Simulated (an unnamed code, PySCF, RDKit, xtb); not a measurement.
# Solving C2H3ClF2Si, step by step, part 2 of 3

Only the formula C2H3ClF2Si is given. Aim: find the structure of lowest free energy at 298.15 K, then its properties.

xtb, the unnamed code and PySCF; isolated molecules.

**7. The relaxed candidates**

| label | spin | r2SCAN-D4/def2-SVP (kcal/mol) | B3LYP/6-31G*, relaxed (kcal/mol) | time |
| --- | --- | --- | --- | --- |
| c400a | singlet | 0.0 | 0.0 | 14 s |
| c381a | singlet | 35.3 | 35.4 | 13 s |
| c429a | singlet | 35.9 | 37.0 | 20 s |

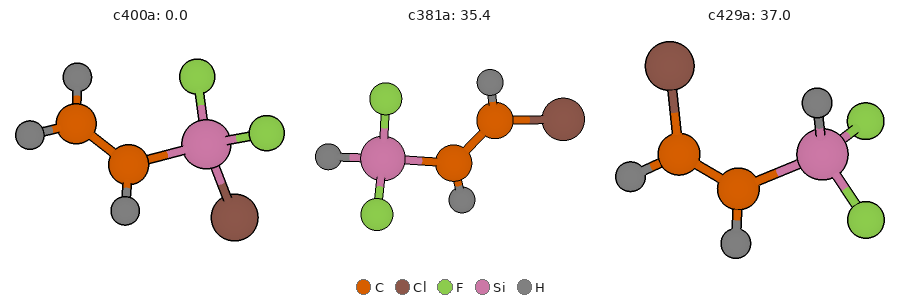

The relaxed structures, with energies at B3LYP/6-31G* in kcal/mol.

**8. Harmonic analysis of the finalists**

The lowest few in one piece go on as finalists. Harmonic vibrations at B3LYP/6-31G* test each finalist and give the zero-point energy and the thermal terms. The first, c400a:

File input.yaml:

```yaml
crystal:
  periodic: [false, false, false]
  atoms:
    - {symbol: C, position_ang: [-1.112374, -0.941244, 2.897628]}
    - {symbol: C, position_ang: [-1.007641, -0.097722, 1.861956]}
    - {symbol: Cl, position_ang: [-2.675300, 2.486637, 0.867655]}
    - {symbol: F, position_ang: [0.132911, 2.519970, 1.773305]}
    - {symbol: F, position_ang: [-1.604341, 2.027256, 3.606893]}
    - {symbol: Si, position_ang: [-1.214532, 1.715129, 2.086470]}
    - {symbol: H, position_ang: [-1.327112, -0.591780, 3.904760]}
    - {symbol: H, position_ang: [-0.989865, -2.016328, 2.780907]}
    - {symbol: H, position_ang: [-0.795000, -0.492257, 0.868688]}
basis:
  gaussian:
    orbitals: 6-31G_st_-spherical.json
hamiltonian:
  xc: {name: B3LYP}
scf:
  lower_state_search: off
phonons: {}
```

The basis set 6-31G* is read from a file made from the Basis Set Exchange's data (not shown).

Launch:

```bash
$ dft run input.yaml --threads 2 --pin off --max-ram 4350MiB --events-out events.jsonl --progress --plain --runs-dir runs
```

Output, cut to the lines that bear on the results:

```text
Warning: RAYON_NUM_THREADS=2 ignored (pool sized by the plan → 2); use --threads N
Functional definition: B3LYP
  name "B3LYP"
[...]
1062 factors; integrals over basis functions are off by at most 4.3e-4 eV
[...]
mean field -27960.92887176 eV, -1027.5451834389 hartree, gradient 1.2e-6 eV, S^2 0.000000; 0 other end points of the search recorded, 0 dependent functions left out
[...]
Atom 7 at    -0.989865    -2.016328     2.780907 Å, force    -0.000082    -0.000415     0.000474 eV/Å
Atom 8 at    -0.795000    -0.492257     0.868688 Å, force    -0.000385     0.000561     0.000186 eV/Å
Dipole moment:     0.072960    -0.561465     0.030548 e Å
Vibrations: 74.38 154.37 182.23 225.12 288.91 321.58 389.51 523.94 584.40 726.97 913.77 979.02 1018.20 1038.43 1043.11 1304.00 1465.47 1677.81 3155.71 3167.58 3238.99 cm⁻¹, zero-point energy 1.393180 eV
Checks for a lower state left out: stability, starts, cluster_reference, orbital_swaps, neighbouring_geometries, increment
```

Wall time 62 s (2 threads of Intel Xeon 6975P-C (Granite Rapids), shared host).

**9. Thermal terms of the finalists**

At 298.15 K and 1 atm, ideal gas, rigid rotor and harmonic oscillator:

| label | SMILES | spin | point group | lowest mode (cm⁻¹) | zero-point (kcal/mol) | G − E (kcal/mol) |
| --- | --- | --- | --- | --- | --- | --- |
| c400a | C=C[Si](F)(F)Cl | singlet | C1 | 74 | 32.1 | 11.4 |
| c381a | F[SiH](F)/C=C/Cl | singlet | C1 | 78 | 30.8 | 9.9 |
| c429a | F[SiH](F)/C=C\Cl | singlet | C1 | 28 | 30.8 | 9.5 |

Chiral structures get −RT ln 2 for their mirror image.

**10. The final energy**

Single points at CCSD(T)/def2-SVP + MP2/def2-TZVPP - MP2/def2-SVP on the refined geometries decide the order.

c400a, CCSD(T)/def2-SVP:

File input.yaml:

```yaml
crystal:
  periodic: [false, false, false]
  atoms:
    - symbol: C
      position_ang: [-1.112374, -0.941244, 2.897628]
    - symbol: C
      position_ang: [-1.007641, -0.097722, 1.861956]
    - symbol: Cl
      position_ang: [-2.675300, 2.486637, 0.867655]
    - symbol: F
      position_ang: [0.132911, 2.519970, 1.773305]
    - symbol: F
      position_ang: [-1.604341, 2.027256, 3.606893]
    - symbol: Si
      position_ang: [-1.214532, 1.715129, 2.086470]
    - symbol: H
      position_ang: [-1.327112, -0.591780, 3.904760]
    - symbol: H
      position_ang: [-0.989865, -2.016328, 2.780907]
    - symbol: H
      position_ang: [-0.795000, -0.492257, 0.868688]
basis:
  gaussian:
    orbitals: def2-SVP
total_charge: 0
correlation:
  method: ccsd_t
  frozen_orbitals: {F: 1, Si: 5, Cl: 5, C: 1, H: 0}
```

Launch:

```bash
$ dft run input.yaml --threads 2 --pin off --max-ram 4350MiB --events-out events.jsonl --progress --plain --runs-dir runs
```

Output, cut to the lines that bear on the results:

```text
Warning: RAYON_NUM_THREADS=2 ignored (pool sized by the plan → 2); use --threads N
Functional definition: HF
  name "HF"
[...]
1023 factors; integrals over basis functions are off by at most 1.5e-3 eV
[...]
mean field -27878.29263638 eV, -1024.5083578015 hartree, gradient 2.9e-6 eV, S^2 0.000000; 0 other end points of the search recorded, 0 dependent functions left out; unrestricted orbitals would lower it
14 core orbitals not correlated: weight in the atoms' cores, before any rotation towards them, 1.000 or more for the frozen orbitals, at most 0.000 for the correlated occupied ones
reference -27878.29263638 eV, -1024.5083578015 hartree; 18, 18 occupied and 75, 75 virtual orbitals, 1023 factors
second order -23.16298964 eV of doubles, -0.00000000 eV of singles
cycle   1  -23.62944833 eV  change   -4.7e-1 eV  update   1.1e-1
[...]
cycle   9  -24.26880858 eV  change   -9.2e-6 eV  update   1.9e-5
perturbative correction -0.58406598 eV, -0.0214640288 hartree
Total energy: -27903.14551094 eV, -1025.4216840957 hartree
```

Wall time 6 s (2 threads of Intel Xeon 6975P-C (Granite Rapids), shared host); peak memory 0.5 GiB.

**11. c400a at MP2/def2-TZVPP**

File input.yaml:

```yaml
crystal:
  periodic: [false, false, false]
  atoms:
    - {symbol: C, position_ang: [-1.112374, -0.941244, 2.897628]}
    - {symbol: C, position_ang: [-1.007641, -0.097722, 1.861956]}
    - {symbol: Cl, position_ang: [-2.675300, 2.486637, 0.867655]}
    - {symbol: F, position_ang: [0.132911, 2.519970, 1.773305]}
    - {symbol: F, position_ang: [-1.604341, 2.027256, 3.606893]}
    - {symbol: Si, position_ang: [-1.214532, 1.715129, 2.086470]}
    - {symbol: H, position_ang: [-1.327112, -0.591780, 3.904760]}
    - {symbol: H, position_ang: [-0.989865, -2.016328, 2.780907]}
    - {symbol: H, position_ang: [-0.795000, -0.492257, 0.868688]}
basis:
  gaussian:
    orbitals: def2-TZVPP
correlation:
  method: mp2
  frozen_orbitals: {F: 1, Si: 5, Cl: 5, C: 1, H: 0}
```

Launch:

```bash
$ dft run input.yaml --threads 2 --pin off --max-ram 4350MiB --events-out events.jsonl --progress --plain --runs-dir runs
```

Output, cut to the lines that bear on the results:

```text
Warning: RAYON_NUM_THREADS=2 ignored (pool sized by the plan → 2); use --threads N
[... 2 set-up lines as earlier in the session ...]
[...]
1526 factors; integrals over basis functions are off by at most 1.2e-3 eV
[...]
mean field -27895.13025848 eV, -1025.1271290009 hartree, gradient 2.8e-6 eV, S^2 0.000000; 0 other end points of the search recorded, 0 dependent functions left out
14 core orbitals not correlated: weight in the atoms' cores, before any rotation towards them, 1.000 or more for the frozen orbitals, at most 0.000 for the correlated occupied ones
reference -27895.13025848 eV, -1025.1271290009 hartree; 18, 18 occupied and 218, 218 virtual orbitals, 1526 factors
second order -30.37320402 eV of doubles, -0.00000000 eV of singles
Total energy: -27925.50346251 eV, -1026.2433236611 hartree
```

It took 3.9 s on 2 threads of Intel Xeon 6975P-C (Granite Rapids), shared host; peak memory 0.63 GiB.

**12. c381a at CCSD(T)/def2-SVP**

File input.yaml:

```yaml
crystal:
  periodic: [false, false, false]
  atoms:
    - {symbol: C, position_ang: [-0.734611, 1.872128, 1.511350]}
    - {symbol: C, position_ang: [-1.183259, 2.997323, 0.949071]}
    - {symbol: Cl, position_ang: [-0.199118, 4.413975, 0.675688]}
    - {symbol: F, position_ang: [-3.317144, 0.878669, 1.148209]}
    - {symbol: F, position_ang: [-2.073427, 0.107884, 3.289110]}
    - {symbol: Si, position_ang: [-1.884033, 0.440597, 1.729873]}
    - {symbol: H, position_ang: [-1.446518, -0.799263, 1.057217]}
    - {symbol: H, position_ang: [0.305618, 1.810759, 1.827617]}
    - {symbol: H, position_ang: [-2.203551, 3.138351, 0.608830]}
basis:
  gaussian:
    orbitals: def2-SVP
correlation:
  method: ccsd_t
  frozen_orbitals: {F: 1, Si: 5, Cl: 5, C: 1, H: 0}
```

Launch:

```bash
$ dft run input.yaml --threads 2 --pin off --max-ram 4350MiB --events-out events.jsonl --progress --plain --runs-dir runs
```

Output, cut to the lines that bear on the results:

```text
Warning: RAYON_NUM_THREADS=2 ignored (pool sized by the plan → 2); use --threads N
[... 2 set-up lines as earlier in the session ...]
[...]
1027 factors; integrals over basis functions are off by at most 9.9e-4 eV
[...]
mean field -27876.57145629 eV, -1024.4451055998 hartree, gradient 3.7e-6 eV, S^2 0.000000; 0 other end points of the search recorded, 0 dependent functions left out
14 core orbitals not correlated: weight in the atoms' cores, before any rotation towards them, 1.000 or more for the frozen orbitals, at most 0.000 for the correlated occupied ones
reference -27876.57145629 eV, -1024.4451055998 hartree; 18, 18 occupied and 75, 75 virtual orbitals, 1027 factors
second order -23.29179533 eV of doubles, -0.00000000 eV of singles
cycle   1  -23.71418939 eV  change   -4.2e-1 eV  update   1.1e-1
[...]
cycle   9  -24.39358123 eV  change   -1.1e-5 eV  update   2.1e-5
perturbative correction -0.61099447 eV, -0.0224536328 hartree
Total energy: -27901.57603199 eV, -1025.3640068082 hartree
```

Run time: 5.7 s. Hardware: 2 threads of Intel Xeon 6975P-C (Granite Rapids), shared host; peak memory 0.5 GiB.

For c400a, c429a the log finds that unrestricted Hartree-Fock orbitals lie lower, a sign to watch the closed-shell reference there.

**13. Free energies and the winner**

Energies in kcal/mol from c400a; G adds the thermal terms to the CCSD(T)/def2-SVP + MP2/def2-TZVPP - MP2/def2-SVP energy. The columns left of the relaxed level are at the tight-binding geometries.

| label | SMILES | spin | GFN2-xTB | HF/STO-3G | r2SCAN-D4/def2-SVP | B3LYP/6-31G* | HF/def2-SVP | MP2/def2-SVP | CCSD(T)/def2-SVP + MP2/def2-TZVPP - MP2/def2-SVP | G | share at equilibrium | T1 |
| --- | --- | --- | --- | --- | --- | --- | --- | --- | --- | --- | --- | --- |
| c400a | C=C[Si](F)(F)Cl | singlet | 0.0 | 0.0 | 0.0 | 0.0 | 0.0 | 0.0 | 0.0 | 0.0 | 100.0 % | 0.012 |
| c381a | F[SiH](F)/C=C/Cl | singlet | 13.4 | 37.3 | 35.3 | 35.4 | 39.7 | 36.7 | 36.9 | 35.4 | < 0.1 % | 0.012 |
| c429a | F[SiH](F)/C=C\Cl | singlet | 13.6 | 37.9 | 35.9 | 37.0 | 40.9 | 37.9 | 38.0 | 36.1 | < 0.1 % | 0.012 |

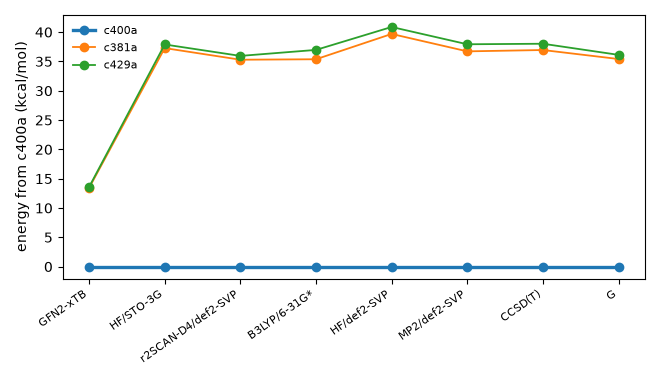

The finalists at each level, measured from c400a.

Lowest found: c400a, `C=C[Si](F)(F)Cl`, a singlet of point group C1. Bond lengths: C1–C2 1.340 Å, C2–Si6 1.838 Å, Cl3–Si6 2.053 Å, F4–Si6 1.600 Å, F5–Si6 1.600 Å, C1–H7 1.087 Å, C1–H8 1.088 Å, C2–H9 1.090 Å. Some angles: C1–C2–Si6 121.2°, C2–Si6–Cl3 112.2°, C2–Si6–F4 112.2°, C2–Si6–F5 109.6°, Cl3–Si6–F4 107.1°, Cl3–Si6–F5 108.5°, F4–Si6–F5 107.0°, C1–C2–H9 119.5°, Si6–C2–H9 119.4°, C2–C1–H7 121.9°.

```xyz
9

C    -1.1124   -0.9412    2.8976
C    -1.0076   -0.0977    1.8620
Cl   -2.6753    2.4866    0.8677
F     0.1329    2.5200    1.7733
F    -1.6043    2.0273    3.6069
Si   -1.2145    1.7151    2.0865
H    -1.3271   -0.5918    3.9048
H    -0.9899   -2.0163    2.7809
H    -0.7950   -0.4923    0.8687
```

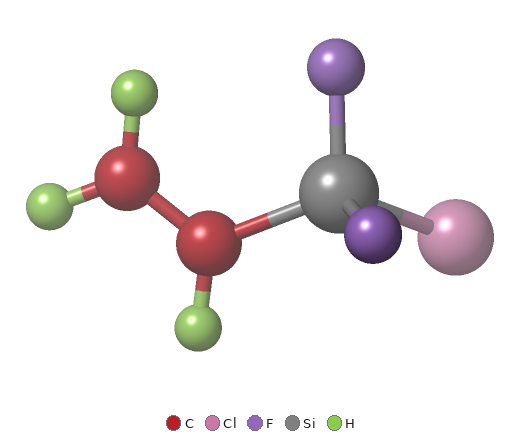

The lowest structure found, seen from a chosen angle (carbon red, chlorine pink, fluorine purple, silicon grey, hydrogen green).

**14. Density, orbitals and dipole (PBE0/def2-SVPD)**

File input.yaml:

```yaml
basis:
  gaussian: {orbitals: def2-SVPD}
crystal:
  periodic: [false, false, false]
  atoms:
    - {symbol: C, position_ang: [-1.112374, -0.941244, 2.897628]}
    - {symbol: C, position_ang: [-1.007641, -0.097722, 1.861956]}
    - {symbol: Cl, position_ang: [-2.675300, 2.486637, 0.867655]}
    - {symbol: F, position_ang: [0.132911, 2.519970, 1.773305]}
    - {symbol: F, position_ang: [-1.604341, 2.027256, 3.606893]}
    - {symbol: Si, position_ang: [-1.214532, 1.715129, 2.086470]}
    - {symbol: H, position_ang: [-1.327112, -0.591780, 3.904760]}
    - {symbol: H, position_ang: [-0.989865, -2.016328, 2.780907]}
    - {symbol: H, position_ang: [-0.795000, -0.492257, 0.868688]}
hamiltonian: {xc: pbe0}
output: {forces: true, orbitals: {seedname: orbitals}}
```

Launch:

```bash
$ dft run input.yaml --threads 2 --pin off --max-ram 4350MiB --events-out events.jsonl --progress --plain --runs-dir runs
```

Output, cut to the lines that bear on the results:

```text
Warning: RAYON_NUM_THREADS=2 ignored (pool sized by the plan → 2); use --threads N
Functional definition: PBE0
  name "PBE0"
[...]
1431 factors; their error is unknown
[...]
mean field -27934.61364574 eV, -1026.5781167198 hartree, gradient 2.0e-5 eV, S^2 0.000000; 0 other end points of the search recorded, 0 dependent functions left out
[...]
reference -27934.61368371 eV, -1026.5781181150 hartree; 32, 32 occupied and 129, 129 virtual orbitals, 1431 factors
[...]
Atom 4 at    -1.604341     2.027256     3.606893 Å, force    -0.128569     0.158623     0.528969 eV/Å
Atom 5 at    -1.214532     1.715129     2.086470 Å, force    -0.405880    -0.552873    -0.529244 eV/Å
Atom 6 at    -1.327112    -0.591780     3.904760 Å, force    -0.043543     0.091546     0.179643 eV/Å
Atom 7 at    -0.989865    -2.016328     2.780907 Å, force     0.025108    -0.166867    -0.064829 eV/Å
Atom 8 at    -0.795000    -0.492257     0.868688 Å, force     0.030587    -0.051696    -0.157572 eV/Å
Dipole moment:     0.015413    -0.561382    -0.018458 e Å
```

It took 2.9 s on 2 threads of Intel Xeon 6975P-C (Granite Rapids), shared host.

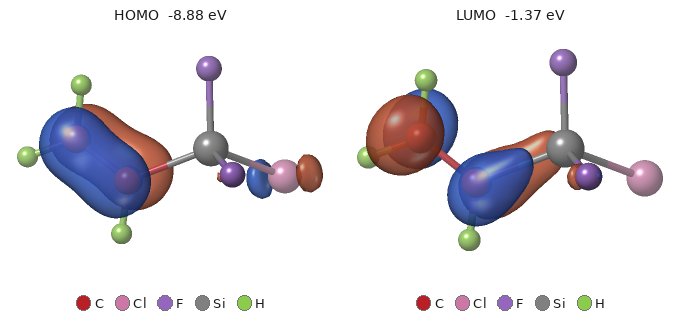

Frontier orbitals of this run, surfaces at ±0.2 Å^-3/2.

**15. Frequencies after a tight-binding relaxation (GFN2-xTB)**

File start.xyz:

```xyz
9
c400a
C     -1.112374    -0.941244     2.897628
C     -1.007641    -0.097722     1.861956
Cl    -2.675300     2.486637     0.867655
F      0.132911     2.519970     1.773305
F     -1.604341     2.027256     3.606893
Si    -1.214532     1.715129     2.086470
H     -1.327112    -0.591780     3.904760
H     -0.989865    -2.016328     2.780907
H     -0.795000    -0.492257     0.868688
```

Launch:

```bash
$ xtb start.xyz --gfn 2 --ohess tight
```

Output, cut to the lines that bear on the results:

```text
[...]
         ::                     SUMMARY                     ::
         :::::::::::::::::::::::::::::::::::::::::::::::::::::
         :: total energy             -21.673291649386 Eh    ::
         :: gradient norm              0.000318097508 Eh/a0 ::
         :: HOMO-LUMO gap              4.716362962385 eV    ::
         ::.................................................::
         :: SCC energy               -21.826636984705 Eh    ::
         :: -> isotropic ES            0.044248442447 Eh    ::
         :: -> anisotropic ES         -0.000888788681 Eh    ::
         :: -> anisotropic XC          0.003288354480 Eh    ::
         :: -> dispersion             -0.006349378355 Eh    ::
         :: repulsion energy           0.153345335318 Eh    ::
         :: add. restraining           0.000000000000 Eh    ::
         :: total charge              -0.000000000000 e     ::
         :::::::::::::::::::::::::::::::::::::::::::::::::::::
[...]
          | TOTAL ENERGY              -21.673291649508 Eh   |
          | TOTAL ENTHALPY            -21.615837825292 Eh   |
          | TOTAL FREE ENERGY         -21.657710055937 Eh   |
          | GRADIENT NORM               0.000318441763 Eh/α |
[...]
```

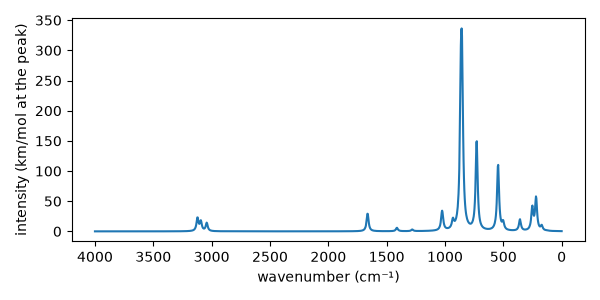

Harmonic infrared spectrum, unscaled, lines broadened by 10 cm⁻¹.

[end of part 2 of 3]
